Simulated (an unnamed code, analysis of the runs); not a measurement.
# Scatterers in a linear Ge chain, part 3 of 6

Which defect blocks the current most, and in which spin?

unnamed code; DFT RPBE, plane waves, PAW; relaxation of a chain's period (the session's first sound run).

So far. Step 3 (The perfect wire): At the computed energy nearest the Fermi level there are 3 channels a spin, and the thermal average gives 3.00 G₀. Step 4 (Relaxation of the scattering region, 14 atoms, defect …): The largest force component on a free atom ends at 0.001 eV/Å, under the limit of 0.03. Zn ends nearest to Ge at 2.44 Å and Ge at 2.44 Å.

## 5. Transmission, 14 atoms, defect one Ge replaced by Zn

This step: DFT RPBE, plane waves, PAW; transmission of a junction in a chain (unnamed code).

The cell is now read as a scatterer between two semi-infinite leads, named by two sites one period apart. The scattering states in its self-consistent potential are matched to the leads' states at each energy. One point across is taken, as for a wire in vacuum.

The input, input.yaml:

```yaml
crystal:
  lattice:
    - [7.5, 0.0, 0.0]
    - [0.0, 7.5, 0.0]
    - [0.0, 0.0, 33.2733796832]
  atoms:
    - { symbol: Ge, position: [0.5, 0.5, 0.0] }
    - { symbol: Ge, position: [0.5, 0.5, 0.07135129] }
    - { symbol: Ge, position: [0.5, 0.5, 0.142702579] }
    - { symbol: Ge, position: [0.5, 0.5, 0.214053869] }
    - { symbol: Ge, position: [0.5, 0.5, 0.2859950261] }
    - { symbol: Ge, position: [0.5, 0.5, 0.3585824348] }
    - { symbol: Ge, position: [0.5, 0.5, 0.4267076721] }
    - { symbol: Zn, position: [0.5, 0.5, 0.5] }
    - { symbol: Ge, position: [0.5, 0.5, 0.5732923279] }
    - { symbol: Ge, position: [0.5, 0.5, 0.6414175652] }
    - { symbol: Ge, position: [0.5, 0.5, 0.7140049739] }
    - { symbol: Ge, position: [0.5, 0.5, 0.785946131] }
    - { symbol: Ge, position: [0.5, 0.5, 0.857297421] }
    - { symbol: Ge, position: [0.5, 0.5, 0.92864871] }
kpoints:
  mp_grid: { grid: [1, 1, 4] }
scf:
  occupations: { method: fermi_dirac, width: 0.05 }
hamiltonian:
  xc: rpbe
output:
  transmission:
    e_range: [-2, 2]
    de: 0.035
    kmesh: [1, 1]
    reduced_basis: true
    leads: [[13, 0]]
  dos: { projected: true, e_range: [-4, 3] }
  write_potential: true
  write_density: true
  volumetric_format: npy
  elf: true
```

Command:

```console
dft run input.yaml --threads 4 --pin off --max-ram 8192MiB --backend cpu --events-out ev --progress --plain --runs-dir out
```

Numbers of over 12 decimals in the logs are rounded to 6 here.

What it wrote:

```text
[...]
Crystal: 14 atoms, lattice volume = 1871.628 Å³
Basis set: ecut = 420 eV, 36599 PW (Γ)
Bands: 117, of which v1, the nominal top of the filled ones, is band 97 counted from 1 (96 counted from 0)
Symmetry: 16 space group operations
[...]
k-points: 3 of 4
[...]
SCF iter   1: F=—  HF=-59214.722847 eV  |F-HF|=—  |Δ(HF+E_count)|=         —  Δρ=2.83e-3  dr2=9.24e-1  ethr=1.77e-3  ⟨swp⟩=6.0  Hψ=1271  notcnv=0
[...]
SCF iter  11: F=-59214.644696 eV  HF=-59214.644696 eV  |F-HF|=1.90e-8  |Δ(HF+E_count)|=  4.80e-10  Δρ=6.05e-7  dr2=2.55e-8  ethr=5.15e-11  ⟨swp⟩=9.3  Hψ=976  notcnv=0
SCF 1 converged in 11 iterations: F = -59214.644696 eV  dr2 = 2.55e-8
[...]
transmission: 42 of 252 steps passed
transmission: 84 of 252 steps passed
[...]
transmission: 252 of 252 steps passed
WARN: The output density's exchange-correlation potential varies sharply where the density is thin. Do not read a vacuum level from v_tot or v_xc, or from such a field of the output density. On a cell that repeats whose density bears no net charge and no dipole along the vacuum's axis use v_es (v_loc + v_h of the components); under efield.dipole_correction with no amplitude use v_es + v_field, which holds any externa [...]
SCF converged after 11 iterations
Free energy (F): -59214.644696 eV
[...]
Internal energy: -59214.518485 eV  (E = F + TS)
E sigma→0 (E₀):  -59214.581590 eV
Entropy (-TS):   -0.126211 eV (-9.015 meV/atom)
Fermi energy:    -2.478901 eV
[...]
--- Band table (eV) ---
  k-point 0: bands = [... 93 lower, -3.0015, -2.9222, -2.7898, -2.7898, -2.3302, -2.3302, -2.0217, -2.0217, ... 16 higher]
  k-point 1: bands = [... 93 lower, -3.0413, -2.7370, -2.7370, -2.5288, -2.3966, -2.3966, -1.9482, -1.9482, ... 16 higher]
  k-point 2: bands = [... 93 lower, -3.0791, -2.6789, -2.6789, -2.4646, -2.4646, -2.0863, -1.8729, -1.8729, ... 16 higher]
--- Transmission ---
  basis      : 497 plane waves across, 42 finite elements along
  points     : 1, standing for a mesh of 1 x 1
[...]
crystal 0  : Ge1, at the sites [13, 0], period 2.3741 Å, over 16.62 Å; its Hamiltonian steps by up to 63.8 meV: too much for a lead, lay more layers or, if its atoms are ordered, name the step of that order
[...]
filled         : 16.4 meV under the level at which it is neutral
    channels       : 3.000000e0 a spin
[...]
junction   : crystal 0 to crystal 0, 0.49 to 31.39 Å
    transmission   : 1.418493e0 a spin
    error estimate : 4.898511e-4 a spin from the reduction of the transverse basis, at the most 1.382393e-3 at -0.845000 eV
    conductance    : 1.9475e14 S/m² at 300 K (1.9469e14 on every other energy)
    error estimate : 0.0 % from the energy spacing and 0.0 % from band edges of the leads and from resonances (wavevectors taken as independent; lower de), 0.0 % from the reduction of the transverse basis, 3.3 % from the steps of its leads' Hamiltonians or their offsets (lay more layers), 0.4 % from the distance to neutral
    resistance     : 2.7150e-3 Ω µm² beyond half of each lead's own
```

Run time: 24 s. Hardware: 4 threads of Intel Xeon Platinum 8559C (Emerald Rapids), shared host; peak memory 3.5 GiB.

This step gave:

* energy at zero smearing: -59214.5816 eV
* transmission at the energy nearest the Fermi level, one spin: 1.418
* step of the lead's Hamiltonian: 63.8 meV
* conductance of the junction: 1.414 G₀

Table of transmission, one spin by energy, zero at the Fermi level:

```
energy (eV)  transmission, one spin
     -2.000                   0.677
     -1.790                   0.697
     -1.615                   0.710
     -1.405                   0.723
     -1.195                   0.736
     -0.985                   0.820
     -0.810                    1.13
     -0.600                    1.13
     -0.390                    1.23
     -0.215                    1.40
     -0.110                    1.44
     -0.005                    1.42
      0.205                    1.32
      0.415                    1.29
      0.590                    1.31
      0.800                    1.36
      1.010                    1.45
      1.185                    1.53
      1.395                    1.68
      1.605                    1.90
      1.815                    2.17
```

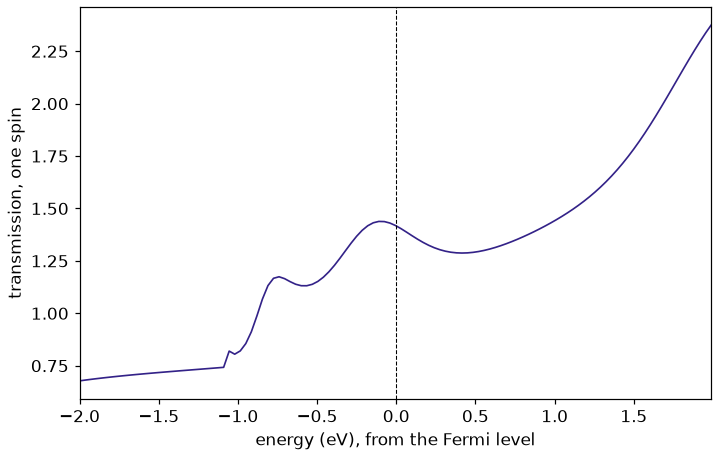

Transmission, one spin, plotted against energy.

Open channels of the lead, one spin against energy, zero at the Fermi level:

```
energy (eV)  open channels of the lead, one spin
     -2.000                                    1
     -1.510                                    1
     -0.985                                    3
     -0.495                                    3
     -0.005                                    3
      0.485                                    3
      1.010                                    3
      1.500                                    3
```

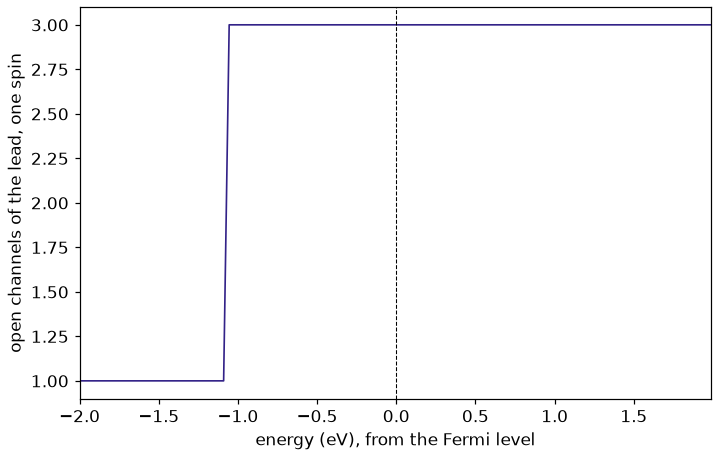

Open channels of the lead, one spin, plotted against energy.

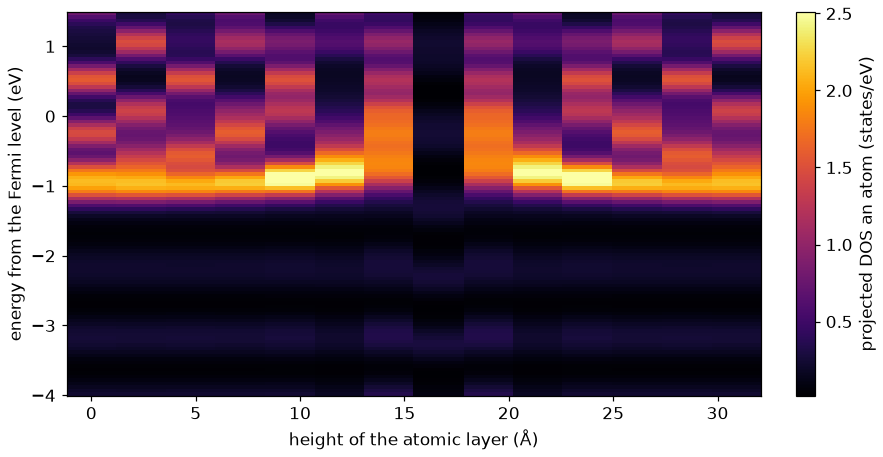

Projected DOS an atom over height of the atomic layer and energy from the Fermi level. Layers: Ge Ge Ge Ge Ge Ge Ge Zn Ge Ge Ge Ge Ge Ge (hydrogen named only where alone); broadened by a Gaussian of 0.15 eV, since few k-points sample the long cell.

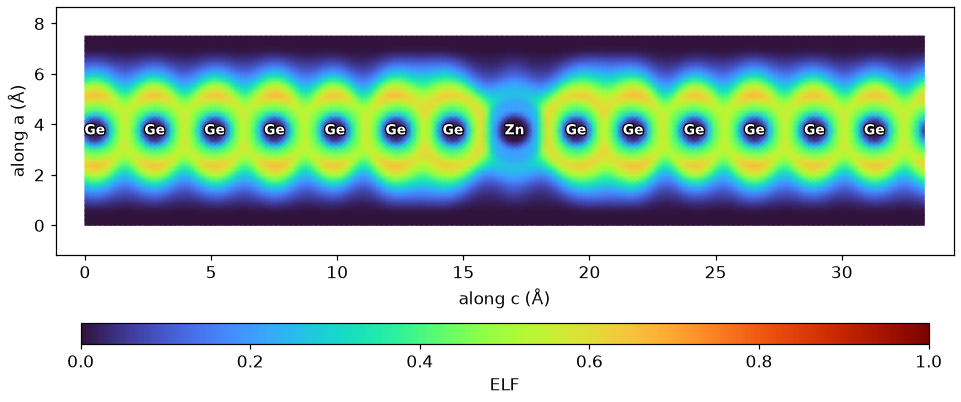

ELF in the ca plane at fractional y = 0.500, with atoms of Ge and Zn within 0.2 Å of it. It is the smooth field of the valence electrons, not physical close to the nuclei.

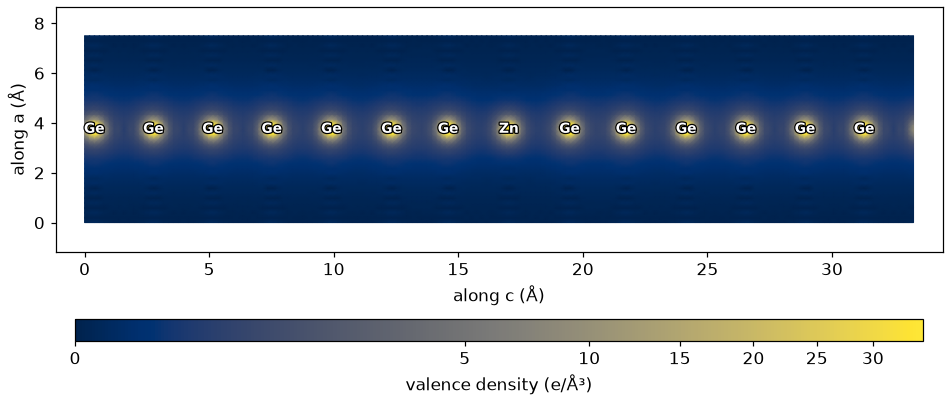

Valence density in the ca plane at fractional y = 0.500, with atoms of Ge and Zn within 0.2 Å of it. It is the smooth field of the valence electrons, not physical close to the nuclei. The colour scale is stretched toward low values.

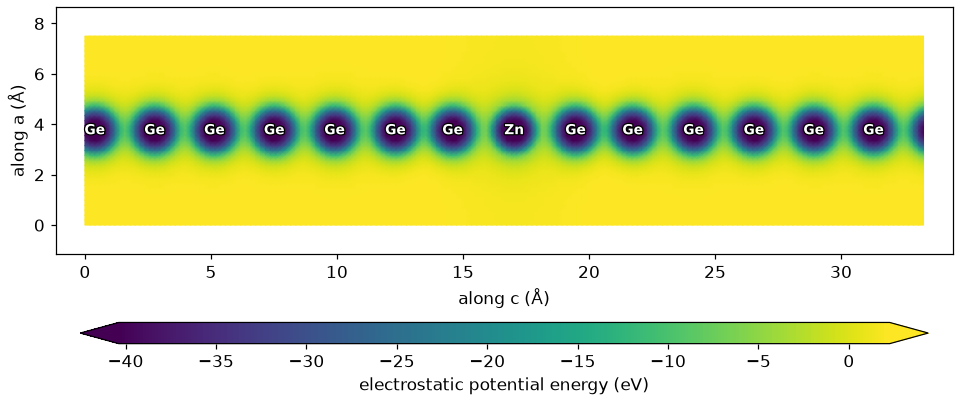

Electrostatic potential energy in the ca plane at fractional y = 0.500, with atoms of Ge and Zn within 0.2 Å of it. With pseudopotentials it is smooth inside the atoms' cores, unlike the true potential.

By hand: the program gives 1.9475 × 10^14 S/m² over the cell's cross-section of 56.25 Å² = 5.625 × 10^-19 m², so one cell conducts 1.095 × 10^-4 S. Divided by G0 = 2e²/h = 7.748 × 10^-5 S this is 1.41 G0, a resistance of 9.13 kΩ.

The conductance is 1.41 G₀, with 3 channels a spin open in the lead. The lead's Hamiltonian steps by 63.8 meV, which the program calls too much for a lead.

## 6. Conductance and thermopower from T(E), 14 atoms

This step: Landauer integrals over the computed T(E), interpolated linearly between its energies (analysis of the runs above).

Conductance and thermopower are moments of T(E) over the thermal window; sliding the window along E stands for a gate that leaves T(E) rigid.

Numbers from this step:

| Item | Value |
| --- | --- |
| conductance at 300 K, interpolated from T(E) | 1.414 G₀ |
| thermopower at 300 K | 1.798 μV/K |
| Lorenz number over L0 | 0.9931 |

T(E) held rigid; rough near sharp steps of T(E). The conductance at 300 K by shift of the leads' level:

```
shift of the leads' level (eV)  conductance at 300 K (G₀)
                         -1.50                      0.717
                         -1.25                      0.732
                         -1.00                      0.825
                         -0.75                       1.16
                         -0.50                       1.16
                         -0.25                       1.36
                          0.00                       1.41
                          0.25                       1.31
                          0.50                       1.29
                          0.75                       1.35
                          1.00                       1.44
                          1.25                       1.58
                          1.50                       1.78
```

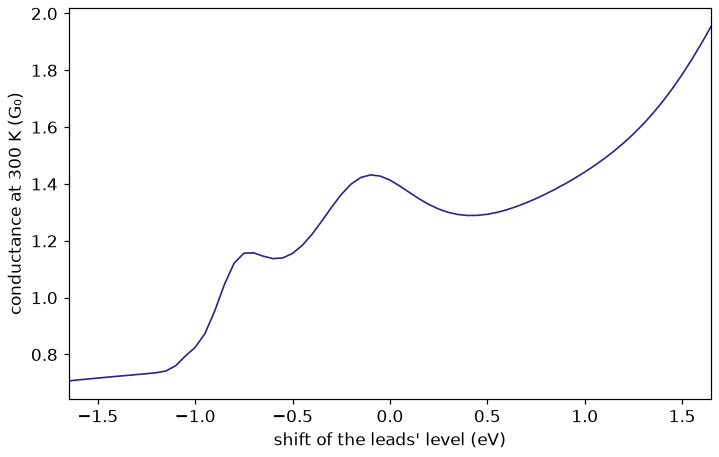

Conductance at 300 K, plotted against shift of the leads' level.

T(E) held rigid; rough near sharp steps of T(E). The thermopower at 300 K by shift of the leads' level:

```
shift of the leads' level (eV)  thermopower at 300 K (μV/K)
                         -1.50                       -0.651
                         -1.25                       -0.670
                         -1.00                        -6.73
                         -0.75                        -2.25
                         -0.50                        -2.80
                         -0.25                        -4.38
                          0.00                         1.80
                          0.25                         1.56
                          0.50                       -0.591
                          0.75                        -1.68
                          1.00                        -2.23
                          1.25                        -3.07
                          1.50                        -4.22
```

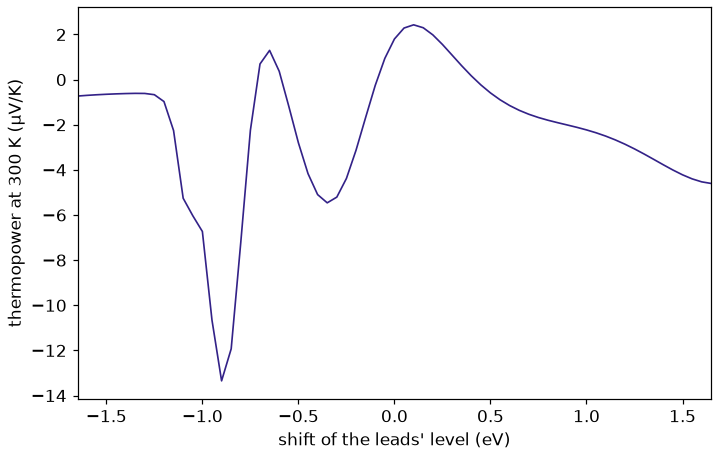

Thermopower at 300 K against shift of the leads' level.

The two levels move by half the bias each and T(E) is held rigid. Table of current from the zero-bias T(E) by bias:

```
bias (V)  current from the zero-bias T(E) (μA)
   0.000                                     0
   0.100                                  10.9
   0.200                                  21.8
   0.300                                  32.6
   0.400                                  43.3
   0.500                                  53.8
   0.600                                  64.0
   0.700                                  74.0
   0.800                                  83.9
   0.900                                  93.5
   1.000                                   103
   1.100                                   113
   1.200                                   122
   1.300                                   131
   1.400                                   141
   1.500                                   151
   1.600                                   160
   1.700                                   170
   1.800                                   179
   1.900                                   188
   2.000                                   197
```

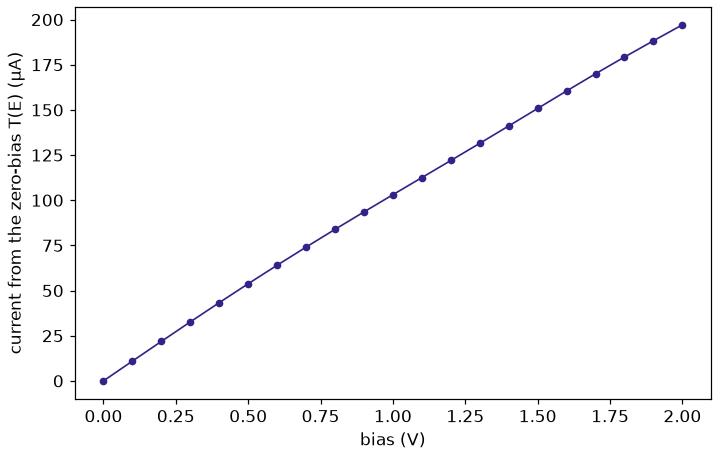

Current from the zero-bias T(E), plotted against bias.

By hand, Mott's formula: S = −(π²k²T/3e) d ln T/dE, and π²k²T/3e = 7.33 μV/K × eV at 300 K. The computed T is 1.44 at -0.075 eV and 1.39 at +0.065 eV, so d ln T/dE ≈ -0.254 per eV and S ≈ 1.86 μV/K, against 1.80 from the integrals.

The thermopower is 1.80 μV/K. The Lorenz ratio is 0.99, where the Wiedemann-Franz law gives 1. Moving the level by up to 0.1 eV either way gives -0.26 to 2.4 μV/K.

(Continued in part 4 of 6.)

[Logs are printed without paths, hosts, clocks, repeated set-up lines and the standing remarks that a program may print on its own settings, such as how far it seeks lower states.]

[Hosts, paths, dates, database ids (printed as entryN), source tags and the programs' standing remarks are cut or masked in the printed files.]
